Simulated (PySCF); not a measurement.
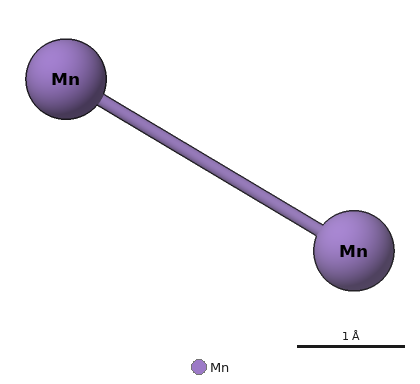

A diatomic species, drawn at its r2SCAN/def2-TZVPP bond length. The species is neutral and a spin singlet. Program: PySCF 2.14.0; Mn def2-TZVPP; non-relativistic.

Give the equilibrium distance, the harmonic wavenumber and the dissociation energy to ground-configuration atoms with B2PLYP/def2-TZVPP; B3LYP/def2-TZVPP; LC-wPBE/def2-TZVPP; PBE0/def2-TZVPP; r2SCAN/def2-TZVPP.

The species is Mn₂.

```tsv
level	r_e (Å)	ω_e (cm⁻¹)	D_e (eV)
B2PLYP/def2-TZVPP	3.595	45	0.05
B3LYP/def2-TZVPP	3.392	60	0.07
LC-wPBE/def2-TZVPP	3.094	104	0.16
PBE0/def2-TZVPP	3.293	82	0.19
r2SCAN/def2-TZVPP	3.144	95	0.29
```

The determinant isn't a pure spin state (⟨S²⟩ up to 5.48).
